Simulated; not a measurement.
The calculation's input:

```
crystal:
  periodic: [false, false, false]
  atoms:
    - { symbol: Ge, position_ang: [0.022631, 0.038514, -0.158951] }
    - { symbol: H, position_ang: [-0.013028, -0.022516, 1.390007] }
    - { symbol: Cl, position_ang: [2.039861, 0.010788, -0.91536] }
    - { symbol: Cl, position_ang: [-1.009583, 1.771543, -0.916108] }
    - { symbol: F, position_ang: [-0.78813, -1.366086, -0.809185] }
    - { symbol: C, position_ang: [0.000837, 0.001377, 3.698344] }
    - { symbol: H, position_ang: [-0.590125, -0.91908, 3.818522] }
    - { symbol: H, position_ang: [1.095201, -0.049325, 3.803171] }
    - { symbol: H, position_ang: [-0.500964, 0.975286, 3.803059] }
magnetization:
  spin_polarized: true
  initial_magnetization: 1
basis:
  gaussian: { orbitals: def2-SVP }
hamiltonian:
  xc: pbe
relax:
  f_tol: 0.03
  max_steps: 50
output:
  orbitals: {}
```

Launched as:

```sh
dft run input.yaml --threads 4 --pin off --max-ram 5120MiB --backend cpu --events-out ev --progress --plain --runs-dir out
```

The fields are those of the run's last geometry, not of the input's.

Computed with UKS PBE/def2-SVP.

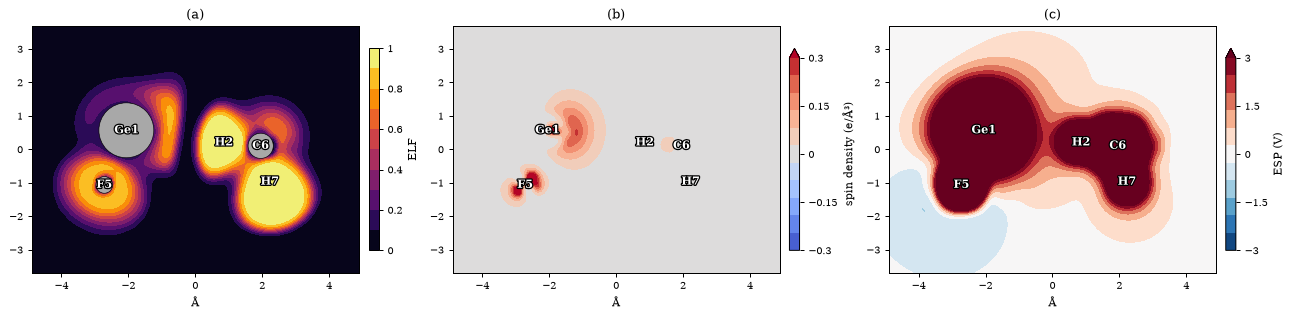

Cl2FGe···CH4 (doublet). (a) electron localisation function; (b) spin density; (c) molecular electrostatic potential on the plane of atoms H2, C6 and H7. Grey discs cover the atomic cores in the ELF map.

Q: What does the map show?

A:
- Atoms in the plane: Ge, H, F and C.
- Ge1···H2 (2.93 Å): the ELF dips to about 0.05 between them.
- Ge–F (1.76 Å): the ELF peaks at about 0.80 in the valence shell of F, 0.5 Å from its nucleus, and is about 0.25 at the midpoint.
- C–H (1.11 Å): the ELF climbs to about 1 towards the hydrogen, as it does in any bond to H; a covalent bond by its length.
- The ELF also peaks beside F5, away from the bonds: non-bonding electrons, paired or unpaired.
- The unpaired spin (1 electron) lies mostly on Ge1 (about 0.5), Cl3 (about 0.2), Cl4 (about 0.2) and F5 (about 0.1), in electrons by Hirshfeld's partition.
- Outside the dense part of the complex the potential is most negative (−0.8 V) near F5.

The PBE/def2-SVP relaxation behind this (9 atoms in its input) took 26 s (wall time) on 4 threads of Arm Neoverse V2, with a peak memory of 0.19 GiB. The host was shared, so the time is rough. The program was a development build.
